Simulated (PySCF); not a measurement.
# BSiH3OF2 (SMILES FB(F)O[SiH3]): levels of theory compared

Aim: a comparison of 5 runs (HF/STO-3G, HF/3-21G, HF/def2-SVP, TPSS/def2-TZVP, MP2/def2-TZVP) of BSiH3OF2. Input form: a Python script.

The results are computed with PySCF 2.14.0.

### 1 The molecule

The species is BSiH3OF2 (8 atoms), meant as a singlet with charge 0. SMILES: `FB(F)O[SiH3]`. The coordinates come from a PBE0-D4/def2-TZVP relaxation.

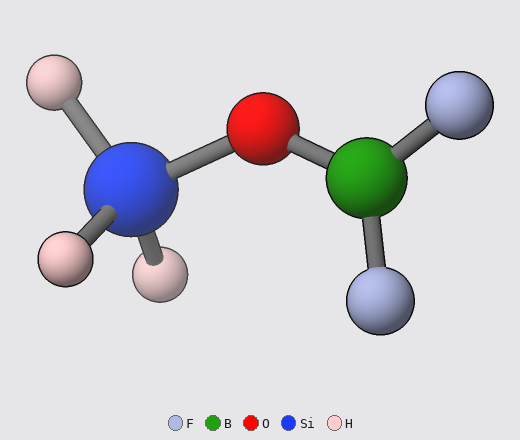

The structure, seen from a chosen angle (fluorine light blue, boron green, oxygen red, silicon blue, hydrogen pink).

### 2 Energy and forces at HF/STO-3G (run 1)

Input file calc.py:

```python
from pyscf import gto

mol = gto.Mole()
mol.atom = '''
F      1.644600    -1.936200     1.091800
B      0.585700    -1.261700     0.687700
F     -0.607700    -1.793900     0.922400
O      0.726600    -0.084400     0.064800
Si    -0.345100     1.014900    -0.568200
H     -1.234600     1.517600     0.506100
H      0.469500     2.116500    -1.124900
H     -1.146900     0.370000    -1.635500
'''
mol.verbose = 3
mol.basis = 'sto-3g'
mol.charge = 0
mol.max_memory = 1860
mol.build()

mf = mol.RHF()
mf.conv_tol = 1e-10
mf.kernel()
if not mf.converged:
    mf = mf.newton().run(mf.mo_coeff, mf.mo_occ)

e_final = mf.e_tot
print(f'total energy: {e_final:.8f} hartree')
grad = mf.nuc_grad_method().kernel()
mf.analyze()
```

Launch:

```
$ OMP_NUM_THREADS=1 python calc.py
```

Standard output:

```text
converged SCF energy = -581.845778368316
total energy: -581.84577837 hartree
--------------- RHF gradients ---------------
         x                y                z
0 F     0.0034620569    -0.0038834585     0.0022079247
1 B     0.0053279492    -0.0093584166     0.0052294967
2 F    -0.0059802338    -0.0035155642     0.0016291884
3 O    -0.0040354827     0.0135795024    -0.0074110764
4 Si     0.0175449662    -0.0145381919     0.0084630023
5 H    -0.0178342094     0.0098507280     0.0228345947
6 H     0.0175121816     0.0219994121    -0.0110526961
7 H    -0.0159972281    -0.0141340114    -0.0219004343
----------------------------------------------
**** MO energy ****
MO #1   energy= -68.0360261026139  occ= 2
MO #2   energy= -25.9196364262595  occ= 2
MO #3   energy= -25.9153065629516  occ= 2
MO #4   energy= -20.2057256573564  occ= 2
MO #5   energy= -7.49716217292297  occ= 2
MO #6   energy= -6.01324560609388  occ= 2
MO #7   energy= -4.03918519198503  occ= 2
MO #8   energy= -4.03849117029715  occ= 2
MO #9   energy= -4.03836815061675  occ= 2
MO #10  energy= -1.50953082454032  occ= 2
MO #11  energy= -1.47254158440249  occ= 2
MO #12  energy= -1.2634876862464   occ= 2
MO #13  energy= -0.726155948457674 occ= 2
MO #14  energy= -0.633200706297992 occ= 2
MO #15  energy= -0.589528375988012 occ= 2
MO #16  energy= -0.578964692088507 occ= 2
MO #17  energy= -0.565335133240772 occ= 2
MO #18  energy= -0.472163814092729 occ= 2
MO #19  energy= -0.465592586839292 occ= 2
MO #20  energy= -0.450059874425347 occ= 2
MO #21  energy= -0.449166704864799 occ= 2
MO #22  energy= -0.44392739796088  occ= 2
MO #23  energy= -0.372677052850851 occ= 2
MO #24  energy= -0.365351030832491 occ= 2
MO #25  energy= 0.373157117627592  occ= 0
MO #26  energy= 0.463855840382248  occ= 0
MO #27  energy= 0.492299597840238  occ= 0
MO #28  energy= 0.547289266103553  occ= 0
MO #29  energy= 0.55682369712917   occ= 0
MO #30  energy= 0.685464339835004  occ= 0
MO #31  energy= 0.840531327293553  occ= 0
MO #32  energy= 0.945937226250165  occ= 0
 ** Mulliken atomic charges  **
charge of    0F =     -0.12280
charge of    1B =      0.28600
charge of    2F =     -0.14024
charge of    3O =     -0.34017
charge of    4Si =      0.74217
charge of    5H =     -0.14312
charge of    6H =     -0.13874
charge of    7H =     -0.14310
Dipole moment(X, Y, Z, Debye): -0.97948,  1.45545, -0.81952
```

Run time: 4.5 s. Hardware: 1 thread of Intel Xeon at 2.50GHz (Skylake/Cascade Lake), shared host; peak memory 0.12 GiB.

### 3 Energy and gradient at HF/3-21G (run 2)

Input file input.xyz:

```xyz
8

F      1.644600    -1.936200     1.091800
B      0.585700    -1.261700     0.687700
F     -0.607700    -1.793900     0.922400
O      0.726600    -0.084400     0.064800
Si    -0.345100     1.014900    -0.568200
H     -1.234600     1.517600     0.506100
H      0.469500     2.116500    -1.124900
H     -1.146900     0.370000    -1.635500
```

Input file job.py:

```python
# FB(F)O[SiH3]
import pyscf.grad
from pyscf import gto

mol = gto.M(
    atom='input.xyz',
    spin=0,
    verbose=4,
    basis='3-21g',
    max_memory=1860,
)

myscf = mol.RHF()
myscf.conv_tol = 1e-10
myscf.kernel()
if not myscf.converged:
    myscf = myscf.newton().run(myscf.mo_coeff, myscf.mo_occ)

e_final = myscf.e_tot
print('E = %.10f Eh' % e_final)
grad = myscf.Gradients().kernel()
dip = myscf.dip_moment()
pop, q = myscf.mulliken_pop()
```

Launch:

```
$ OMP_NUM_THREADS=1 python job.py
```

Standard output:

```text
PySCF version 2.14.0

[... 62 lines left out ...]
converged SCF energy = -586.180154657833
[... 12 lines left out ...]
Dipole moment(X, Y, Z, Debye): -1.32022,  1.84646, -1.04297
[... 25 lines left out ...]
pop of  2 F 3px           0.93748
pop of  2 F 3py           1.01198
pop of  2 F 3pz           1.03024
pop of  3 O 1s            1.98537
pop of  3 O 2s            0.39779
pop of  3 O 3s            1.47092
pop of  3 O 2px           0.75290
pop of  3 O 2py           0.66940
pop of  3 O 2pz           0.72038
pop of  3 O 3px           1.02662
pop of  3 O 3py           0.89524
pop of  3 O 3pz           0.99926
pop of  4 Si 1s           1.99855
pop of  4 Si 2s           1.97232
pop of  4 Si 3s           0.69091
pop of  4 Si 4s           0.42873
pop of  4 Si 2px          1.95634
pop of  4 Si 2py          1.95580
pop of  4 Si 2pz          1.95775
pop of  4 Si 3px          0.47390
pop of  4 Si 3py          0.46628
pop of  4 Si 3pz          0.52629
pop of  4 Si 4px          0.11298
pop of  4 Si 4py          0.11379
pop of  4 Si 4pz          0.15309
pop of  5 H 1s            0.43186
pop of  5 H 2s            0.78136
pop of  6 H 1s            0.43201
pop of  6 H 2s            0.77869
pop of  7 H 1s            0.43187
pop of  7 H 2s            0.78135
 ** Mulliken atomic charges  **
charge of    0F =     -0.39289
charge of    1B =      1.16815
charge of    2F =     -0.41354
charge of    3O =     -0.91787
charge of    4Si =      1.19327
charge of    5H =     -0.21322
charge of    6H =     -0.21070
charge of    7H =     -0.21322
```

It took 4.2 s on 1 thread of Intel Xeon at 2.50GHz (Skylake/Cascade Lake), shared host; peak memory 0.13 GiB.

Run 3 isn't shown in full; the table further down has it.

### 4 Energy and gradient at TPSS/def2-TZVP (run 4)

Input file input.py:

```python
import pyscf.grad
from pyscf import gto, dft

mol = gto.Mole()
mol.atom = [
    ('F', (1.644600, -1.936200, 1.091800)),
    ('B', (0.585700, -1.261700, 0.687700)),
    ('F', (-0.607700, -1.793900, 0.922400)),
    ('O', (0.726600, -0.084400, 0.064800)),
    ('Si', (-0.345100, 1.014900, -0.568200)),
    ('H', (-1.234600, 1.517600, 0.506100)),
    ('H', (0.469500, 2.116500, -1.124900)),
    ('H', (-1.146900, 0.370000, -1.635500)),
]
mol.verbose = 3
mol.max_memory = 1860
mol.basis = 'def2-tzvp'
mol.build()

myscf = dft.RKS(mol)
myscf.xc = 'tpss'
myscf.conv_tol = 1e-10
myscf.grids.level = 5
myscf.kernel()
if not myscf.converged:
    myscf = myscf.newton().run(myscf.mo_coeff, myscf.mo_occ)

etot = myscf.e_tot
print('Final energy', etot)
grad = myscf.Gradients().kernel()
myscf.analyze()
```

Launch:

```
$ OMP_NUM_THREADS=1 python input.py
```

Standard output:

```text
converged SCF energy = -591.461328735976
[... 23 lines left out ...]
MO #14  energy= -0.515486176674946 occ= 2
[... 14 lines left out ...]
MO #29  energy= 0.0414578942502903 occ= 0
[... 14 lines left out ...]
MO #44  energy= 0.388195882378606  occ= 0
[... 14 lines left out ...]
MO #59  energy= 0.682932985414439  occ= 0
[... 14 lines left out ...]
MO #74  energy= 1.03406520343107   occ= 0
[... 14 lines left out ...]
MO #89  energy= 1.71168039208067   occ= 0
[... 14 lines left out ...]
MO #104 energy= 2.21796204054534   occ= 0
[... 14 lines left out ...]
MO #119 energy= 2.8095769068205    occ= 0
[... 14 lines left out ...]
MO #134 energy= 4.21444078759612   occ= 0
[... 14 lines left out ...]
MO #149 energy= 6.81191159316149   occ= 0
[... 14 lines left out ...]
MO #164 energy= 7.57035421931438   occ= 0
[... 14 lines left out ...]
MO #179 energy= 57.1646144644857   occ= 0
[... 9 lines left out ...]
Dipole moment(X, Y, Z, Debye): -0.65872,  1.32272, -0.73486
```

Run time: 4.4 min. Hardware: 1 thread of Intel Xeon at 2.50GHz (Skylake/Cascade Lake), shared host; peak memory 2.5 GiB.

### 5 Energy and forces at MP2/def2-TZVP (run 5)

Input file mol.xyz:

```xyz
8
BF2H3OSi
F      1.644600    -1.936200     1.091800
B      0.585700    -1.261700     0.687700
F     -0.607700    -1.793900     0.922400
O      0.726600    -0.084400     0.064800
Si    -0.345100     1.014900    -0.568200
H     -1.234600     1.517600     0.506100
H      0.469500     2.116500    -1.124900
H     -1.146900     0.370000    -1.635500
```

Input file input.py:

```python
from pyscf import gto, mp

system = gto.M(
    atom='mol.xyz',
    basis='def2-tzvp',
    verbose=3,
    charge=0,
    max_memory=1860,
)

mf = system.RHF()
mf.conv_tol = 1e-10
mf.kernel()
if not mf.converged:
    mf = mf.newton().run(mf.mo_coeff, mf.mo_occ)

pt = mp.MP2(mf, frozen=9).run()
etot = pt.e_tot
print(f'total energy: {etot:.8f} hartree')
grad = pt.nuc_grad_method().kernel()
dip = mf.dip_moment()
pop, q = mf.mulliken_pop()
```

Launch:

```
$ OMP_NUM_THREADS=1 python input.py
```

Standard output:

```text
converged SCF energy = -589.484082811751
[... 2 lines left out ...]
total energy: -590.41521885 hartree
[... 8 lines left out ...]
Dipole moment(X, Y, Z, Debye): -0.77979,  1.48500, -0.82675
[... 149 lines left out ...]
pop of  4 Si 3dx2-y2      0.01921
pop of  4 Si 4dxy         0.05546
pop of  4 Si 4dyz         0.04685
pop of  4 Si 4dz^2        0.02007
pop of  4 Si 4dxz         0.07665
pop of  4 Si 4dx2-y2      0.02929
pop of  4 Si 4f-3         0.00906
pop of  4 Si 4f-2         0.00939
pop of  4 Si 4f-1         0.00957
pop of  4 Si 4f+0         0.00370
pop of  4 Si 4f+1         0.00854
pop of  4 Si 4f+2         0.00483
pop of  4 Si 4f+3         0.01029
pop of  5 H 1s            0.24184
pop of  5 H 2s            0.56433
pop of  5 H 3s            0.23221
pop of  5 H 2px           0.00346
pop of  5 H 2py           0.00143
pop of  5 H 2pz           0.00470
pop of  6 H 1s            0.24212
pop of  6 H 2s            0.56339
pop of  6 H 3s            0.23111
pop of  6 H 2px           0.00293
pop of  6 H 2py           0.00495
pop of  6 H 2pz           0.00168
pop of  7 H 1s            0.24185
pop of  7 H 2s            0.56432
pop of  7 H 3s            0.23217
pop of  7 H 2px           0.00290
pop of  7 H 2py           0.00191
pop of  7 H 2pz           0.00478
 ** Mulliken atomic charges  **
charge of    0F =     -0.31776
charge of    1B =      0.82241
charge of    2F =     -0.33604
charge of    3O =     -0.50630
charge of    4Si =      0.47977
charge of    5H =     -0.04797
charge of    6H =     -0.04618
charge of    7H =     -0.04793
```

Run time: 4.9 min. Hardware: 1 thread of Intel Xeon at 2.50GHz (Skylake/Cascade Lake), shared host; peak memory 2.3 GiB.

### 6 All runs side by side

```csv
run,level,integration grid,frozen core orbitals,energy (Eh),dipole moment (D) of the reference,HOMO energy (eV),LUMO energy (eV),wall time
1,HF/STO-3G,–,–,-581.845778,1.94,-9.94,10.15,4.5 s
2,HF/3-21G,–,–,-586.180155,2.50,-13.16,3.76,4.2 s
3,HF/def2-SVP,–,–,-589.002202,2.00,-13.23,3.73,11 s
4,TPSS/def2-TZVP,5,–,-591.461329,1.65,-8.43,-0.82,4.4 min
5,MP2/def2-TZVP,–,9,-590.415219,1.87,-13.21,2.63,4.9 min
```

### 7 Outcome

```
                                          quantity          value
                               run 5: total energy  -590.41522 Eh
       run 5: dipole moment (Hartree–Fock density)         1.87 D
        run 5: HOMO energy (Hartree–Fock orbitals)      -13.21 eV
        run 5: LUMO energy (Hartree–Fock orbitals)        2.63 eV
      run 5: HOMO–LUMO gap (Hartree–Fock orbitals)       15.84 eV
run 5: correlation energy (9 core orbitals frozen)     -931.1 mEh
                   run 5: largest force on an atom     0.318 eV/Å
```

Over runs 1, 2, 3, 4 the dipole moment (its size) runs from 1.65 D (TPSS/def2-TZVP) to 2.50 D (HF/3-21G). The two ends differ in method and basis. Over runs 1, 2, 3, 4 the HOMO–LUMO gap runs from 7.61 eV (TPSS/def2-TZVP) to 20.10 eV (HF/STO-3G). In run 1 the basis is minimal, so the values are rough. All runs together took 9.7 min, the longest 4.9 min.
